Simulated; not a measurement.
# H on Hf(0001): change of the work function, part 2 of 4

Aim: the work function of Hf(0001) at several coverages of H (fcc site), and the dipole that each adsorbate carries.

Plane-wave DFT, PBE, built-in PAW.

So far, work function, upper face (eV): step 2 (the clean slab) 4.33.

## (3) Adsorbate added, k-mesh 4×4×1, coverage 0.111 ML

System of this step: H/Hf(0001). The cell holds 37 atoms: 36 Hf and 1 H. Its edges and angles: a = 9.600 Å, b = 9.600 Å, c = 26.594 Å, α = 90.0°, β = 90.0°, γ = 60.0°. Vacuum lies along c.

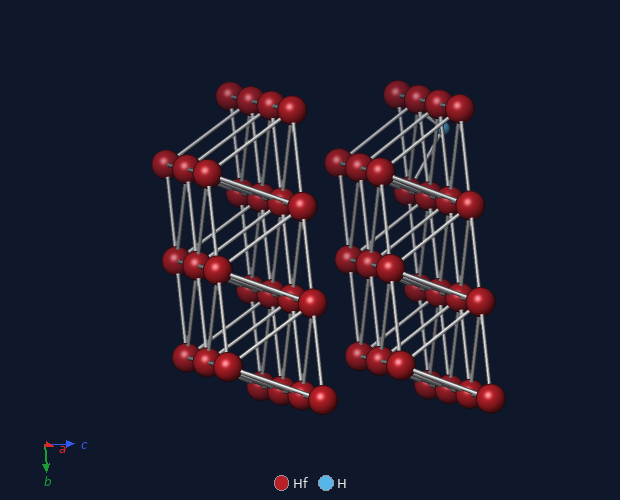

The cell of this step (hafnium red, hydrogen blue). Some periodic images of atoms are drawn too.

The clean slab as it ended is repeated in the plane and the adsorbate is set on one face; the cell's size fixes the coverage, and the k-mesh shrinks with it to keep the sampling density about even. Adsorbate and upper layers relax, since the dipole depends on the height.

The input, input.yaml:

```yaml
crystal:
  lattice:
    - [9.6, 0.0, 0.0]
    - [4.8, 8.3138438763, 0.0]
    - [0.0, 0.0, 26.593625136]
  atoms:
    - { symbol: Hf, position: [0.2222222222, 0.2222222222, 0.3384269709] }
    - { symbol: Hf, position: [0.0, 0.0, 0.4336076763] }
    - { symbol: Hf, position: [0.2222222222, 0.2222222222, 0.5328648498] }
    - { symbol: Hf, position: [0.0, 0.0, 0.6223377317] }
    - { symbol: Hf, position: [0.2222222222, 0.5555555556, 0.3384269709] }
    - { symbol: Hf, position: [0.0, 0.3333333333, 0.4336076763] }
    - { symbol: Hf, position: [0.2222222222, 0.5555555556, 0.5328648498] }
    - { symbol: Hf, position: [0.0, 0.3333333333, 0.6223377317] }
    - { symbol: Hf, position: [0.2222222222, 0.8888888889, 0.3384269709] }
    - { symbol: Hf, position: [0.0, 0.6666666667, 0.4336076763] }
    - { symbol: Hf, position: [0.2222222222, 0.8888888889, 0.5328648498] }
    - { symbol: Hf, position: [0.0, 0.6666666667, 0.6223377317] }
    - { symbol: Hf, position: [0.5555555556, 0.2222222222, 0.3384269709] }
    - { symbol: Hf, position: [0.3333333333, 0.0, 0.4336076763] }
    - { symbol: Hf, position: [0.5555555556, 0.2222222222, 0.5328648498] }
    - { symbol: Hf, position: [0.3333333333, 0.0, 0.6223377317] }
    - { symbol: Hf, position: [0.5555555556, 0.5555555556, 0.3384269709] }
    - { symbol: Hf, position: [0.3333333333, 0.3333333333, 0.4336076763] }
    - { symbol: Hf, position: [0.5555555556, 0.5555555556, 0.5328648498] }
    - { symbol: Hf, position: [0.3333333333, 0.3333333333, 0.6223377317] }
    - { symbol: Hf, position: [0.5555555556, 0.8888888889, 0.3384269709] }
    - { symbol: Hf, position: [0.3333333333, 0.6666666667, 0.4336076763] }
    - { symbol: Hf, position: [0.5555555556, 0.8888888889, 0.5328648498] }
    - { symbol: Hf, position: [0.3333333333, 0.6666666667, 0.6223377317] }
    - { symbol: Hf, position: [0.8888888889, 0.2222222222, 0.3384269709] }
    - { symbol: Hf, position: [0.6666666667, 0.0, 0.4336076763] }
    - { symbol: Hf, position: [0.8888888889, 0.2222222222, 0.5328648498] }
    - { symbol: Hf, position: [0.6666666667, 0.0, 0.6223377317] }
    - { symbol: Hf, position: [0.8888888889, 0.5555555556, 0.3384269709] }
    - { symbol: Hf, position: [0.6666666667, 0.3333333333, 0.4336076763] }
    - { symbol: Hf, position: [0.8888888889, 0.5555555556, 0.5328648498] }
    - { symbol: Hf, position: [0.6666666667, 0.3333333333, 0.6223377317] }
    - { symbol: Hf, position: [0.8888888889, 0.8888888889, 0.3384269709] }
    - { symbol: Hf, position: [0.6666666667, 0.6666666667, 0.4336076763] }
    - { symbol: Hf, position: [0.8888888889, 0.8888888889, 0.5328648498] }
    - { symbol: Hf, position: [0.6666666667, 0.6666666667, 0.6223377317] }
    - { symbol: H, position: [0.1111111111, 0.1111111111, 0.6615730291] }
kpoints:
  mp_grid: { grid: [4, 4, 1] }
hamiltonian:
  xc: pbe
scf:
  occupations: { method: fermi_dirac, width: 0.1 }
  convergence: { dr2_threshold: 1.0e-08 }
efield:
  axis: 3
  dipole_correction: true
  ramp_position: 0.97
  ramp_width: 0.06
relax:
  f_tol: 0.02
  max_steps: 60
  constraints:
    - { sites: [0, 1, 4, 5, 8, 9, 12, 13, 16, 17, 20, 21, 24, 25, 28, 29, 32, 33] }
output:
  write_potential: true
  write_density: true
  volumetric_format: npy
```

Command:

```
$ dft run input.yaml --threads 4 --pin off --max-ram 16384MiB --backend cpu --events-out ev --progress --plain --runs-dir out
```

Numbers of over 12 decimals in the logs are rounded to 6 here.

The program printed:

```text
[...]
Crystal: 37 atoms, lattice volume = 2122.514 Å³
Basis set: ecut = 420 eV, 41363 PW (Γ), exchange–correlation on 144×144×360 points (8 copies of the dense FFT grid, shifted against one another)
Bands: 563, of which v1, the nominal top of the filled ones, is band 469 counted from 1 (468 counted from 0)
Symmetry: 6 space group operations
[...]
k-points: 4 of 16 (time reversal used)
[...]
SCF iter   1: F=—  HF=-565969.458959 eV  |F-HF|=—  |Δ(HF+E_count)|=         —  Δρ=6.14e-3  dr2=1.64e1  ethr=1.77e-3  p=-0.013 e·Å  D=-1.07e-3 V/Å  ΔV_dip=0.03 eV  dr2_dipole=1.76e-1  V_vac-E_F(+/−)=4.46/4.44 eV  ⟨swp⟩=6.0  Hψ=7232  notcnv=0  defer=34
[...]
SCF iter  12: F=-565969.015297 eV  HF=-565969.015297 eV  |F-HF|=9.31e-9  |Δ(HF+E_count)|=   1.51e-8  Δρ=1.97e-7  dr2=2.56e-9  ethr=1.07e-12  p=0.034 e·Å  D=2.89e-3 V/Å  ΔV_dip=-0.08 eV  dr2_dipole=1.74e-10  V_vac-E_F(+/−)=4.30/4.38 eV  ⟨swp⟩=11.5  Hψ=21108  notcnv=0
SCF 1 converged in 12 iterations: F = -565969.015297 eV  dr2 = 2.56e-9
[...]
relax step   1: F+E_penalty+E_count = -565969.01529657 eV  Δ(F+E_penalty+E_count) = +0.000e0 eV  max|allowed force component| = 1.196e-1 eV/Å  Δτ_max = 0.0000 Å  (12 SCF iters, accepted)
[...]
SCF iter  10: F=-565969.000878 eV  HF=-565969.000878 eV  |F-HF|=1.27e-8  |Δ(HF+E_count)|=   4.94e-8  Δρ=3.95e-7  dr2=6.37e-9  ethr=1.07e-12  p=0.032 e·Å  D=2.72e-3 V/Å  ΔV_dip=-0.07 eV  dr2_dipole=6.87e-11  V_vac-E_F(+/−)=4.31/4.38 eV  ⟨swp⟩=12.2  Hψ=21167  notcnv=0
SCF 2 converged in 10 iterations: F = -565969.000878 eV  dr2 = 6.37e-9
[...]
relax step   2: F+E_penalty+E_count = -565969.00087775 eV  Δ(F+E_penalty+E_count) = +1.442e-2 eV  max|allowed force component| = 2.009e-1 eV/Å  Δτ_max = 0.0910 Å  (10 SCF iters, rejected (line search))
SCF iter   1: F=—  HF=-565969.033890 eV  |F-HF|=—  |Δ(HF+E_count)|=         —  Δρ=1.04e-3  dr2=9.23e-2  ethr=1.04e-4  p=0.032 e·Å  D=2.72e-3 V/Å  ΔV_dip=-0.07 eV  dr2_dipole=2.78e-3  V_vac-E_F(+/−)=4.31/4.38 eV  ⟨swp⟩=5.0  Hψ=4771  notcnv=0  defer=13
[...]
SCF iter  10: F=-565969.024595 eV  HF=-565969.024595 eV  |F-HF|=2.10e-9  |Δ(HF+E_count)|=   3.17e-8  Δρ=3.04e-7  dr2=5.55e-9  ethr=1.07e-12  p=0.033 e·Å  D=2.80e-3 V/Å  ΔV_dip=-0.07 eV  dr2_dipole=9.77e-10  V_vac-E_F(+/−)=4.31/4.38 eV  ⟨swp⟩=12.0  Hψ=20996  notcnv=0
SCF 3 converged in 10 iterations: F = -565969.024595 eV  dr2 = 5.55e-9
relax step   3: F+E_penalty+E_count = -565969.02459503 eV  Δ(F+E_penalty+E_count) = -9.298e-3 eV  max|allowed force component| = 2.080e-2 eV/Å  Δτ_max = 0.0373 Å  (10 SCF iters, accepted)
SCF iter   1: F=—  HF=-565969.025370 eV  |F-HF|=—  |Δ(HF+E_count)|=         —  Δρ=6.59e-5  dr2=3.51e-4  ethr=3.25e-7  p=0.033 e·Å  D=2.80e-3 V/Å  ΔV_dip=-0.07 eV  dr2_dipole=1.30e-5  V_vac-E_F(+/−)=4.31/4.38 eV  ⟨swp⟩=4.0  Hψ=4017  notcnv=0  defer=12
[...]
SCF iter   7: F=-565969.024764 eV  HF=-565969.024764 eV  |F-HF|=1.44e-8  |Δ(HF+E_count)|=   3.74e-8  Δρ=3.06e-7  dr2=2.64e-9  ethr=1.07e-12  p=0.033 e·Å  D=2.81e-3 V/Å  ΔV_dip=-0.07 eV  dr2_dipole=2.06e-11  V_vac-E_F(+/−)=4.30/4.38 eV  ⟨swp⟩=10.0  Hψ=20813  notcnv=0
SCF 4 converged in 7 iterations: F = -565969.024764 eV  dr2 = 2.64e-9
relax step   4: F+E_penalty+E_count = -565969.02476413 eV  Δ(F+E_penalty+E_count) = -1.691e-4 eV  max|allowed force component| = 1.044e-2 eV/Å  Δτ_max = 0.0022 Å  (7 SCF iters, accepted)
NSCF: frozen V_eff on 4 k-points
[...]
SCF converged after 7 iterations
Free energy (F): -565969.024764 eV
[...]
Internal energy: -565967.288561 eV  (E = F + TS)
E sigma→0 (E₀):  -565968.156662 eV
Entropy (-TS):   -1.736203 eV (-46.924 meV/atom)
Fermi energy:    4.974307 eV
Dipole field:    D = 0.002813 V/Å  (p = 0.032992 e·Å, saw-weighted, corrected)
Work function:   Φ+ = 4.3049 eV   Φ− = 4.3797 eV
[...]
--- Forces (eV/Å), atoms counted from 1 ---
  atom   1  Hf     0.00594876     0.00343452     0.66122931
  atom   2  Hf    -0.01506240    -0.00869628    -0.62266036
  atom   3  Hf    -0.00027081    -0.00015635     0.00152034
  atom   4  Hf    -0.00302123    -0.00174431    -0.00393646
  atom   5  Hf    -0.00851882     0.00491835     0.66316756
  atom   6  Hf    -0.00000000     0.01739257    -0.62266036
  atom   7  Hf     0.00024999    -0.00014433    -0.00207713
  atom   8  Hf     0.00000000     0.00348862    -0.00393646
  atom   9  Hf     0.00000000    -0.00686904     0.66122931
  atom  10  Hf     0.01286814    -0.00742942    -0.69873792
  atom  11  Hf     0.00000000     0.00031270     0.00152034
  atom  12  Hf     0.00229781    -0.00132664    -0.00222487
  atom  13  Hf     0.00000000    -0.00983669     0.66316756
  atom  14  Hf     0.01506240    -0.00869628    -0.62266036
  atom  15  Hf    -0.00000000     0.00028867    -0.00207713
  atom  16  Hf     0.00302123    -0.00174431    -0.00393646
  atom  17  Hf     0.00851882     0.00491835     0.66316756
  atom  18  Hf    -0.01153342    -0.00665882    -0.65658513
  atom  19  Hf    -0.00024999    -0.00014433    -0.00207713
  atom  20  Hf     0.00904416     0.00522165     0.00263513
  atom  21  Hf    -0.00356454     0.00205799     0.65281746
  atom  22  Hf    -0.00000000     0.01331765    -0.65658513
  atom  23  Hf    -0.00367651     0.00212263     0.00497714
  atom  24  Hf     0.00000000    -0.01044329     0.00263513
  atom  25  Hf    -0.00594876     0.00343452     0.66122931
  atom  26  Hf    -0.00000000     0.01485884    -0.69873792
  atom  27  Hf     0.00027081    -0.00015635     0.00152034
  atom  28  Hf     0.00000000     0.00265329    -0.00222487
  atom  29  Hf     0.00000000    -0.00411598     0.65281746
  atom  30  Hf     0.01153342    -0.00665882    -0.65658513
  atom  31  Hf     0.00000000    -0.00424527     0.00497714
  atom  32  Hf    -0.00904416     0.00522165     0.00263513
  atom  33  Hf     0.00356454     0.00205799     0.65281746
  atom  34  Hf    -0.01286814    -0.00742942    -0.69873792
  atom  35  Hf     0.00367651     0.00212263     0.00497714
  atom  36  Hf    -0.00229781    -0.00132664    -0.00222487
  atom  37  H      0.00000000    -0.00000000    -0.00036295
  max |Σ_I F_I| component: 1.22e-5 eV/Å
--- Band table (eV) ---
  k-point 0: bands = [... 465 lower, 4.9603, 4.9618, 4.9618, 4.9931, 5.0187, 5.0187, 5.0204, 5.0359, ... 90 higher]
  k-point 1: bands = [... 465 lower, 4.9311, 4.9365, 4.9446, 4.9501, 4.9756, 5.0207, 5.0456, 5.0773, ... 90 higher]
  k-point 2: bands = [... 465 lower, 4.8401, 4.8445, 4.9436, 4.9765, 4.9818, 4.9898, 5.0686, 5.1744, ... 90 higher]
  k-point 3: bands = [... 465 lower, 4.9013, 4.9233, 4.9540, 4.9891, 5.0102, 5.0521, 5.0684, 5.1103, ... 90 higher]
--- Relaxed structure (4 steps of the walk, 3 accepted, 0 SCFs on fresh bases) ---
  F+E_penalty+E_count = -565969.02476413 eV   max|allowed force component| = 1.044e-2 eV/Å
  atoms:
    - { symbol: Hf, position: [0.222222, 0.222222, 0.3384269709] }
    - { symbol: Hf, position: [1.1111101403313755e-11, 1.1111101403313757e-11, 0.4336076763] }
    - { symbol: Hf, position: [0.222047, 0.222047, 0.533474] }
    - { symbol: Hf, position: [0.000296332, 0.000296332, 0.623234] }
    - { symbol: Hf, position: [0.222222, 0.555556, 0.3384269709] }
    - { symbol: Hf, position: [1.1111112030448567e-11, 0.333333, 0.4336076763] }
    - { symbol: Hf, position: [0.222048, 0.555643, 0.532592] }
    - { symbol: Hf, position: [0.000296332, 0.332741, 0.623234] }
    - { symbol: Hf, position: [0.222222, 0.888889, 0.3384269709] }
    - { symbol: Hf, position: [-2.2222168549745902e-11, 0.666667, 0.4336076763] }
    - { symbol: Hf, position: [0.222047, 0.889239, 0.533474] }
    - { symbol: Hf, position: [-0.000187371, 0.666760, 0.622103] }
    - { symbol: Hf, position: [0.555556, 0.222222, 0.3384269709] }
    - { symbol: Hf, position: [0.333333, 1.1111101403313757e-11, 0.4336076763] }
    - { symbol: Hf, position: [0.555643, 0.222048, 0.532592] }
    - { symbol: Hf, position: [0.332741, 0.000296332, 0.623234] }
    - { symbol: Hf, position: [0.555556, 0.555556, 0.3384269709] }
    - { symbol: Hf, position: [0.333333, 0.333333, 0.4336076763] }
    - { symbol: Hf, position: [0.555643, 0.555643, 0.532592] }
    - { symbol: Hf, position: [0.334194, 0.334194, 0.622258] }
    - { symbol: Hf, position: [0.555556, 0.888889, 0.3384269709] }
    - { symbol: Hf, position: [0.333333, 0.666667, 0.4336076763] }
    - { symbol: Hf, position: [0.555468, 0.888932, 0.532477] }
    - { symbol: Hf, position: [0.334194, 0.664945, 0.622258] }
    - { symbol: Hf, position: [0.888889, 0.222222, 0.3384269709] }
    - { symbol: Hf, position: [0.666667, -2.222223468803194e-11, 0.4336076763] }
    - { symbol: Hf, position: [0.889239, 0.222047, 0.533474] }
    - { symbol: Hf, position: [0.666760, -0.000187371, 0.622103] }
    - { symbol: Hf, position: [0.888889, 0.555556, 0.3384269709] }
    - { symbol: Hf, position: [0.666667, 0.333333, 0.4336076763] }
    - { symbol: Hf, position: [0.888932, 0.555468, 0.532477] }
    - { symbol: Hf, position: [0.664945, 0.334194, 0.622258] }
    - { symbol: Hf, position: [0.888889, 0.888889, 0.3384269709] }
    - { symbol: Hf, position: [0.666667, 0.666667, 0.4336076763] }
    - { symbol: Hf, position: [0.888932, 0.888932, 0.532477] }
    - { symbol: Hf, position: [0.666760, 0.666760, 0.622103] }
    - { symbol: H, position: [0.111111, 0.111111, 0.662948] }
```

It took 21 min on 4 threads of Arm Neoverse V1, shared host; peak memory 12 GiB; 82 min of CPU time.

The steps of the relaxation:

```csv
step,energy less that of the first step (eV),largest force component (eV/Å)
1,0.0000,0.1196
2,0.0144,0.2009
3,-0.0093,0.0208
4,-0.0095,0.0104
```

Relaxation step 2 was tried and not accepted.

Forces are held to the 6 operations that the run works with; a distortion that breaks them can't arise in this run.

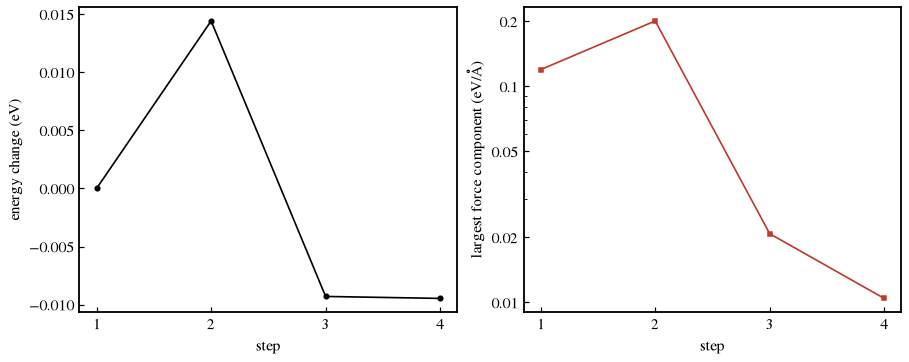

Energy and largest force along the relaxation.

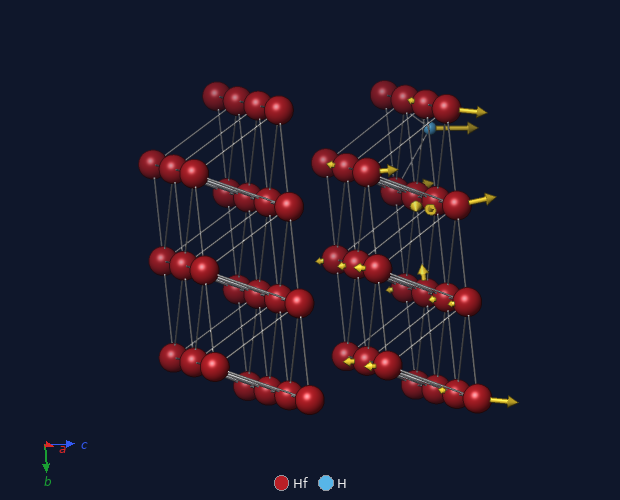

Displacements in the relaxation, exaggerated; the longest in the cell stands for 0.04 Å. Some periodic images of atoms are drawn too.

The atoms that moved most (Å):

```csv
atom,dx,dy,dz,length
H37,0.000,0.000,0.037,0.037
Hf8,0.000,-0.005,0.024,0.024
Hf16,-0.004,0.002,0.024,0.024
Hf4,0.004,0.002,0.024,0.024
Hf3,-0.003,-0.001,0.016,0.016
Hf11,0.000,0.003,0.016,0.016
Hf27,0.003,-0.001,0.016,0.016
Hf32,-0.012,0.007,-0.002,0.014
```

The relaxed structure:

```xyz
37
Lattice="9.6000 0.0000 0.0000 4.8000 8.3138 0.0000 0.0000 0.0000 26.5936" Properties=species:S:1:pos:R:3
Hf    3.2000    1.8475    9.0000
Hf    0.0000    0.0000   11.5312
Hf    3.1975    1.8461   14.1870
Hf    0.0043    0.0025   16.5741
Hf    4.8000    4.6188    9.0000
Hf    1.6000    2.7713   11.5312
Hf    4.7987    4.6195   14.1635
Hf    1.6000    2.7664   16.5741
Hf    6.4000    7.3901    9.0000
Hf    3.2000    5.5426   11.5312
Hf    6.4000    7.3930   14.1870
Hf    3.1987    5.5433   16.5440
Hf    6.4000    1.8475    9.0000
Hf    3.2000    0.0000   11.5312
Hf    6.4000    1.8461   14.1635
Hf    3.1957    0.0025   16.5741
Hf    8.0000    4.6188    9.0000
Hf    4.8000    2.7713   11.5312
Hf    8.0013    4.6195   14.1635
Hf    4.8124    2.7784   16.5481
Hf    9.6000    7.3901    9.0000
Hf    6.4000    5.5426   11.5312
Hf    9.5994    7.3904   14.1605
Hf    6.4000    5.5283   16.5481
Hf    9.6000    1.8475    9.0000
Hf    6.4000    0.0000   11.5312
Hf    9.6025    1.8461   14.1870
Hf    6.4000   -0.0016   16.5440
Hf   11.2000    4.6188    9.0000
Hf    8.0000    2.7713   11.5312
Hf   11.2000    4.6181   14.1605
Hf    7.9876    2.7784   16.5481
Hf   12.8000    7.3901    9.0000
Hf    9.6000    5.5426   11.5312
Hf   12.8006    7.3904   14.1605
Hf    9.6013    5.5433   16.5440
H     1.6000    0.9238   17.6302
```

This step gave:

```yaml
energy_at_zero_smearing: -565968.1567 eV
work_function_upper_face: 4.305 eV
work_function_lower_face: 4.380 eV
dipole_along_the_normal: 0.03299 e·Å
step_between_the_vacuum_levels: -0.07479 eV
```

Running mean over 2.5312 Å of the planar mean; the ramp of the sawtooth is left out. Electron's electrostatic potential energy less the Fermi level against z:

```csv
z (Å),electron's electrostatic potential energy less the Fermi level (eV)
4,4.38
6,4.12
8,-4.05
10,-7.30
12,-7.08
14,-7.23
16,-7.94
18,-1.05
20,4.21
22,4.30
```

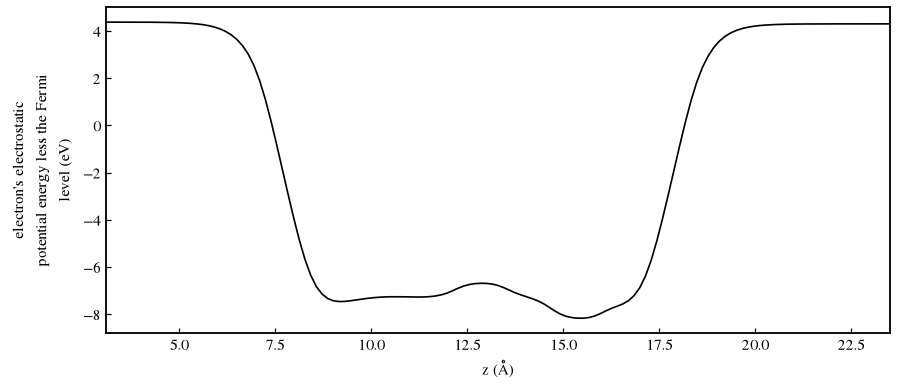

Electron's electrostatic potential energy less the Fermi level against z.

The relaxation took 4 steps and lowered the energy by 0.0095 eV; the largest force on the free atoms ends at 0.010 eV/Å.

The covered face has 4.30 eV, -0.03 eV against the clean one; the bare back face has moved by -0.00 eV, a measure of how thin the slab is.

(Continued in part 3 of 4.)

[Logs are printed without paths, hosts, clocks, repeated set-up lines and the standing remarks that a program may print on its own settings, such as how far it seeks lower states.]

[Hosts, paths, dates, database ids (printed as entryN), source tags and the programs' standing remarks are cut or masked in the printed files.]

[Maps of the electrostatic potential energy from the program leave out the sawtooth potential of an applied field or a dipole correction, so their vacuum need not be flat; planar profiles and work functions include it.]
